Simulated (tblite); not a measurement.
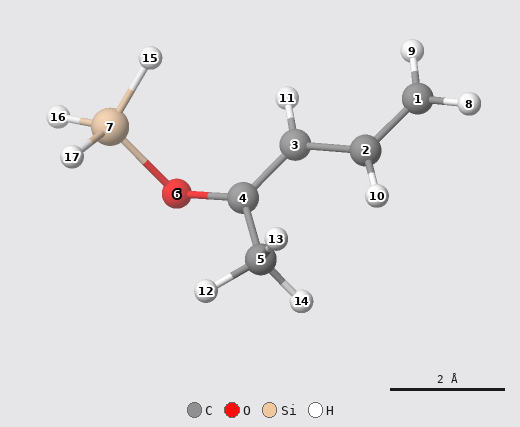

This is the input geometry for a relaxation of C₅H₁₀OSi. A ball-and-stick model, seen from a free direction.

These are results of tblite, GFN2-xTB geometry optimisation, gas phase, not measurements.

```xyz
17

C    -2.7949    0.9826    0.2124
C    -1.8404    0.0858    0.2633
C    -0.4934    0.5071    0.6958
C     0.4602   -0.4168    0.7364
C     0.0793   -1.7984    0.3811
O     1.7318   -0.0429    1.1378
Si    2.7060    0.8415    0.0018
H    -3.7828    0.6550   -0.0961
H    -2.6538    2.0263    0.4607
H    -2.0911   -0.9264    0.0121
H    -0.3010    1.5427    0.9499
H     1.0473   -2.3676    0.2800
H    -0.3943   -1.8777   -0.6068
H    -0.5082   -2.3417    1.1157
H     1.8397    1.7966   -0.6866
H     3.7878    1.4749    0.7757
H     3.2007   -0.1289   -0.9939
```

Where does the relaxation end?

The atom that moves furthest after the best rigid fit is H17 (1.93 Å). By element the largest moves are H 1.93 Å, O 0.82 Å, C 0.48 Å, Si 0.25 Å. Near-neighbour distances that change, for instance: O6–Si7 1.738 → 1.626 Å, C5–H12 1.127 → 1.087 Å, C2–C3 1.476 → 1.440 Å, C4–O6 1.385 → 1.351 Å. Bond angles that change, for instance: C4–O6–Si7 117.6° → 134.6°, C5–C4–O6 124.0° → 112.4°, C3–C4–C5 117.3° → 125.2°. Among other motions, groups turn about C4–O6 by about 70°, C4–C5 by about 30°. The energy falls by 69.8 kJ/mol in 135 geometry steps. The run took 0.75 s on 1 thread of Arm Neoverse V2 (shared host).

Final geometry:

```xyz
17

C    -2.8209    1.0839    0.1044
C    -1.9210    0.1147    0.2523
C    -0.4997    0.3480    0.2430
C     0.4453   -0.5905    0.3872
C     0.1867   -2.0570    0.5840
O     1.7641   -0.3004    0.3566
Si    2.6286    1.0539    0.1088
H    -3.8787    0.8875    0.1174
H    -2.5251    2.1104   -0.0362
H    -2.2511   -0.9064    0.3825
H    -0.1831    1.3736    0.1083
H     1.0820   -2.5232    0.9878
H    -0.0482   -2.5307   -0.3691
H    -0.6411   -2.2219    1.2679
H     2.3212    2.0730    1.1145
H     3.9648    0.4993    0.2554
H     2.3689    1.5980   -1.2255
```

The end point in the same view:

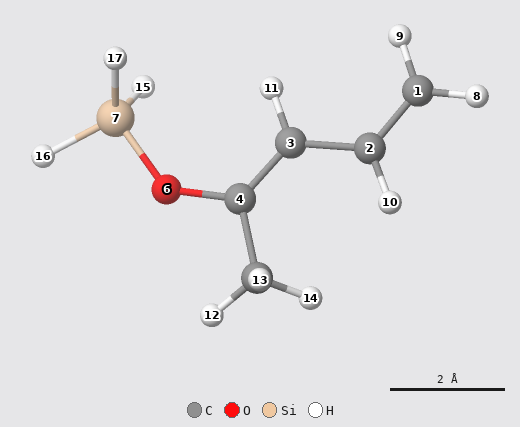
